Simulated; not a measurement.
# Rapidly quenched Fe28Mg34Si38 (at. %) (92 atoms): cheaper and dearer calculations compared, part 3 of 3

One fixed geometry of rapidly quenched Fe28Mg34Si38 (at. %) (92 atoms) is solved on a ladder of settings. A setting counts as converged where the r.m.s. difference of forces stays under 1 % of the r.m.s. force.

Kohn-Sham DFT, PBE, PAW (set soft_2), plane waves.

The cell: 26 Fe, 31 Mg and 35 Si. The quench rate of 100 K/ps is orders of magnitude faster than experiment. The network of bonds at the start is that of the classical potential that made the cell. Sampling is at Γ alone, for a cell whose shortest periodic width is 12 Å.

So far. Step 6 (Functional revPBE): Forces differ from the reference by 54 meV/Å r.m.s., 9.9 % of their size; the pressure by +1.3 GPa. Step 7 (A run with a doubtful setting): The change made on purpose: basis.ecutrho_ratio = 1.

**9. The reference in detail**

With the settings judged, the reference run is read for its physics.

Length of the force by element:

```csv
element,coordination,atoms,mean length of the force (eV/Å),spread,least,most
Fe,all,26,1.12,0.487,0.361,2.15
Mg,all,31,0.471,0.207,0.0589,0.923
Si,all,35,0.871,0.505,0.191,2.67
```

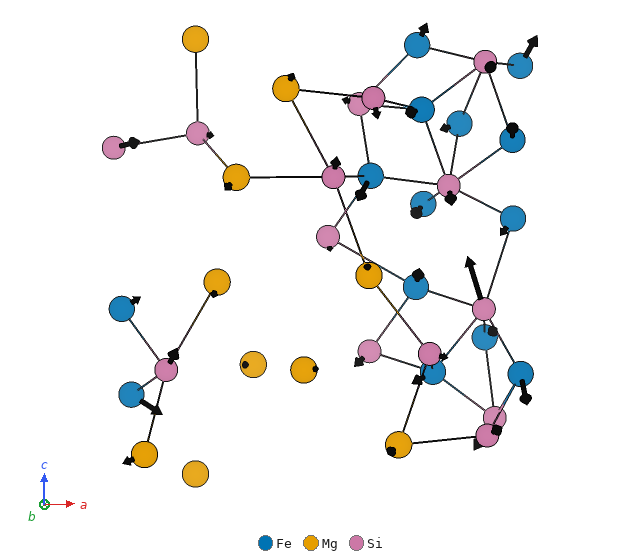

Forces as arrows; the longest in the cell is 2.67 eV/Å. Drawn is a slice 5 Å thick, seen along the normal of the ac plane. Bonds to atoms that aren't drawn are left out.

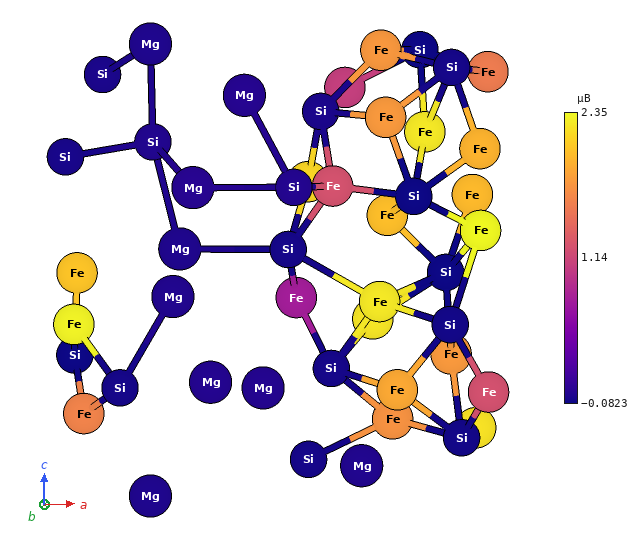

Atoms coloured by their magnetic moment. Drawn is a slice 5 Å thick, seen along the normal of the ac plane. Bonds to atoms that aren't drawn are left out.

Magnetic moments by element:

```csv
element,coordination,atoms,mean moment (μB),spread,least,most
Fe,all,26,1.82,0.427,0.793,2.35
Mg,all,31,0.0011,0.0092,-0.0183,0.0235
Si,all,35,-0.0275,0.0308,-0.0823,0.0232
```

Density of states as counts of states in windows of 1 eV (from the Fermi level), total and the larger projections:

```csv
from (eV),to (eV),total up,total down,Fe d,Si p,Si s,Mg s
-10,-9,6.3,6.3,0.4,1.9,7.6,0.7
-9,-8,7.9,7.6,1.1,2.0,9.8,1.0
-8,-7,8.8,8.7,1.5,2.4,11.2,1.3
-7,-6,7.5,7.6,1.3,3.6,8.4,0.8
-6,-5,8.6,5.1,3.2,6.5,1.2,1.1
-5,-4,20.9,15.5,10.5,16.4,2.0,4.9
-4,-3,38.1,22.2,27.8,22.0,2.3,5.4
-3,-2,45.6,30.7,43.1,21.7,2.0,5.8
-2,-1,52.2,37.7,60.0,16.8,2.1,5.4
-1,0,27.9,35.9,34.3,15.2,2.1,5.2
0,1,22.6,47.0,36.3,15.6,2.5,5.8
1,2,21.1,34.0,18.9,14.8,2.2,6.0
2,3,22.0,24.4,6.9,13.2,2.1,4.9
3,4,21.2,22.9,3.9,11.2,1.7,3.3
```

Between -26 and -10 eV lie 9 more states.

The stored curve holds about 410 of the 866 electrons; the rest, give or take the few that broadening carries across the Fermi level, lie in deeper levels below its range.

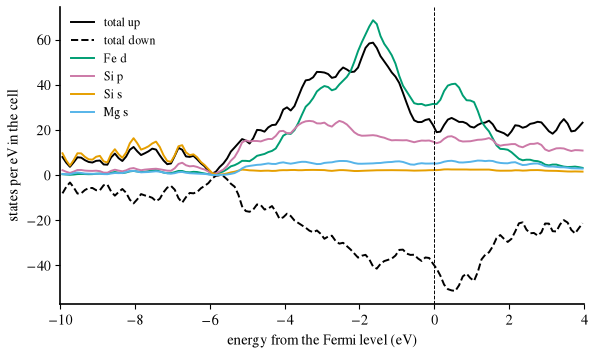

Total and projected density of states, with the broadening of the input. Down spins are drawn downwards.

The levels nearest the highest filled one (over half full), pooled over k-points and spins:

```csv
level less the highest filled one (eV),occupation
-0.0627,0.959
-0.0535,0.941
-0.0354,0.886
-0.0209,0.813
-0.0209,0.813
0,0.653
0.0204,0.454
0.049,0.209
0.0614,0.139
0.0746,0.087
0.0943,0.042
0.105,0.028
```

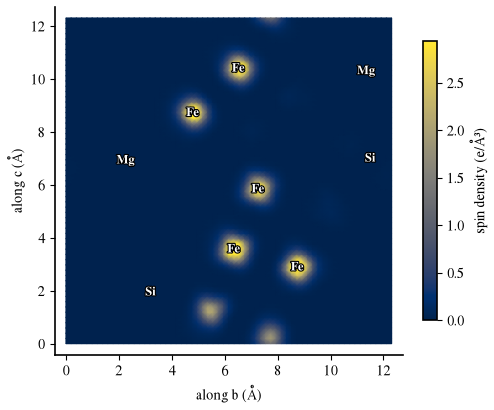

Spin density in the bc plane at fractional x = 0.731, with atoms of Fe and Mg and Si within 0.2 Å of it. The map starts off the cell's origin, so that atoms lie inside it.

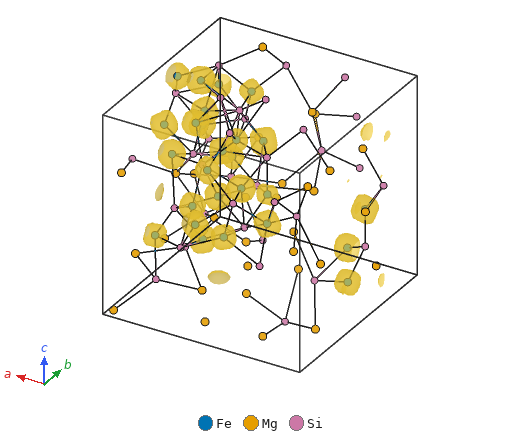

Surface of spin density = 0.3 e/Å³, which holds about 70 % of the integral of its size. Bonds to atoms that aren't drawn are left out.

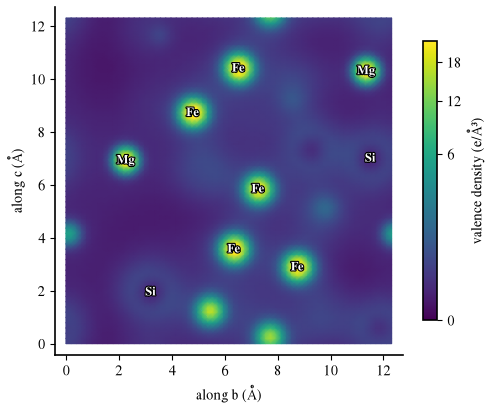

Valence density in the bc plane at fractional x = 0.731, with atoms of Fe and Mg and Si within 0.2 Å of it. It is the smooth field of the valence electrons, not physical close to the nuclei. The map starts off the cell's origin, so that atoms lie inside it. The colour scale is stretched toward low values.

The cell holds a total moment of 47.0 μB; no search proves this magnetic order the lowest. Within 0.4 eV of the Fermi level the largest share is Fe d (58 % of the projected weight).

**10. Distances and neighbours**

These statistics describe the geometry on which the runs were made.

Density 2.84 g/cm³, 20.28 Å³ an atom.

g(r), total and by pair (bins of 0.2 Å):

```csv
r (Å),total,Si-Si,Si-Mg,Si-Fe,Mg-Mg,Mg-Fe,Fe-Fe
2.10,0.19,0.00,0.00,0.88,0.00,0.00,0.00
2.30,2.04,0.45,0.00,8.37,0.00,0.00,2.33
2.50,2.05,2.14,0.21,4.23,0.00,0.00,9.79
2.70,1.44,0.86,1.76,1.73,0.00,0.00,6.23
2.90,1.45,1.28,2.83,0.58,1.99,0.54,1.08
3.10,1.11,0.25,1.95,0.35,2.58,0.67,0.91
3.30,0.93,0.89,0.94,0.36,2.46,0.50,1.38
3.50,0.97,1.56,0.79,0.47,2.29,0.60,0.88
3.70,0.90,1.95,0.71,0.42,1.13,0.40,1.76
3.90,1.00,1.26,0.90,1.08,0.40,0.73,2.17
4.10,1.04,1.22,0.69,1.41,0.55,0.55,2.74
4.30,0.93,0.79,0.66,1.15,1.08,0.40,2.47
4.50,0.99,0.95,0.71,1.33,1.23,0.78,1.19
4.70,0.99,0.98,0.71,1.47,1.12,0.63,1.21
4.90,0.98,0.65,0.80,1.40,1.48,0.54,1.47
5.10,1.09,1.21,1.01,1.29,1.13,0.92,0.93
5.30,1.02,0.87,1.02,1.05,1.38,0.95,0.86
5.50,1.20,1.08,1.19,1.16,1.54,1.27,0.86
5.70,0.94,0.82,0.90,0.98,0.85,1.08,1.01
5.90,0.95,1.08,0.82,1.03,1.19,0.76,1.01
6.10,0.99,1.04,1.03,0.81,0.71,1.30,0.88
```

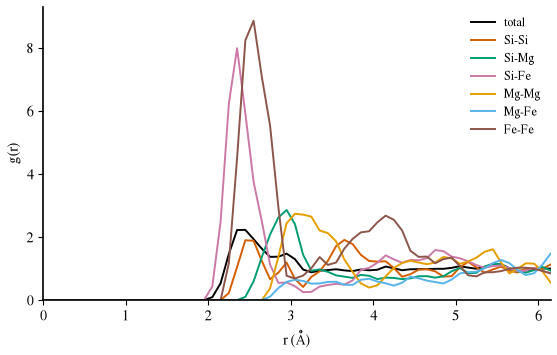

Pair distribution functions, lightly smoothed.

Local excerpt of 13 atoms (numbers count through the whole input) about Si58, which bears the longest force; x, y, z are measured from there.

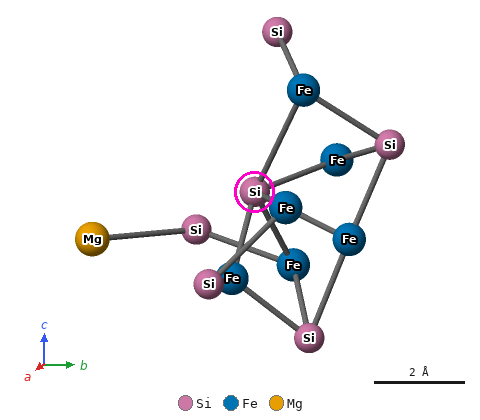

The atoms of the table, within 3.8 Å (arrows a, b, c point along x, y, z); some may hide others; the central atom is ringed.

```csv
atom,x,y,z,distance (Å),moment (μB),Fx,Fy,Fz (eV/Å)
Si58,0.00,0.00,0.00,0.00,-0.06,-0.78,0.21,2.55
Fe2,1.02,-0.33,-1.81,2.11,1.22,0.17,-1.73,-1.27
Fe12,-1.40,0.62,-1.82,2.38,1.88,-0.78,-0.33,-0.39
Fe11,0.18,2.17,-0.99,2.39,1.77,0.47,0.68,0.25
Fe4,2.15,1.10,-0.03,2.41,2.32,0.58,0.02,0.37
Fe5,-1.82,1.53,0.51,2.42,2.26,0.08,-0.77,0.77
Si69,-1.64,-1.63,-1.12,2.57,-0.02,0.53,0.03,-0.12
Fe3,0.91,1.27,2.45,2.91,2.35,-0.39,-0.16,-0.50
Si67,0.09,3.07,1.15,3.28,-0.08,-0.94,-0.39,-0.35
Si80,0.40,1.31,-3.20,3.48,-0.06,-0.90,0.75,-1.54
Si78,-0.97,0.33,3.47,3.62,-0.07,0.06,-0.90,-0.71
Si63,3.30,-0.44,-1.63,3.70,-0.05,0.49,0.69,0.81
Mg28,0.28,-3.63,-1.12,3.80,-0.01,-0.06,-0.39,-0.10
```

**11. Results**

```
free energy per atom        : -2156.1054 eV/atom
pressure                    : -3.177 GPa
r.m.s. force component      : 0.5467 eV/Å
wall time of the 6 DFT runs : 26 min
```

Tightening the reference moves its forces by 0.0017 % with the preset high at the same cutoff, within the tolerance. No finished run tests a higher cutoff or a denser k-mesh on its own, so convergence there is open, and in a cell without a clear gap sampling can be the largest error. Functional LDA (43 %) can't be judged, since the magnetic state or the way of reaching it differed too. Among the changes of functional, dispersion, potentials or spin set against this reference that can be judged, functional RPBE moves the forces most, by 74 meV/Å r.m.s. (13 %). Left aside here: functional LDA (233 meV/Å).

12 levels are partly filled, by over 2 % (at Γ alone): at this level the cell shows no clear gap. Levels of broken or missing bonds inside a gap of the host would look the same. The cell holds a total moment of 47.0 μB; no search proves this magnetic order the lowest.

**Limits.** The force components of 0.55 eV/Å r.m.s. come partly from thermal motion and partly from the difference between the classical potential and DFT. The run was spin polarised, started with 26 parallel moments, ending at 47.0 μB in the cell; that starting order needn't be the real material's, and it bears on forces, charges and levels. The pressure of -3.2 GPa is that of one thermal frame, in which the classical model's bond lengths enter as well as the volume, without the kinetic term.

Measured cost of this study's runs, whether or not they are used above (Mg31Fe26Si35, 92 atoms, k-mesh 1×1×1, cutoff 420 eV), all on 4 threads of Arm Neoverse V2, shared host:

| run | level | runs | wall time |
| --- | --- | --- | --- |
| SCF and DOS | PBE, spin-polarised | 2 | 3.9 to 5.5 min each |
| SCF and DOS | LDA, spin-polarised | 1 | 4.2 min |
| SCF and DOS | RPBE, spin-polarised | 1 | 4.3 min |
| SCF and DOS | revPBE, spin-polarised | 1 | 4.5 min |
| SCF (altered settings) | PBE, spin-polarised | 1 | 3.4 min |

[Logs are printed without paths, hosts, clocks, repeated set-up lines and the standing remarks that a program may print on its own settings, such as how far it seeks lower states.]

[Hosts, paths, dates, database ids (printed as entryN), source tags and the programs' standing remarks are cut or masked in the printed files.]
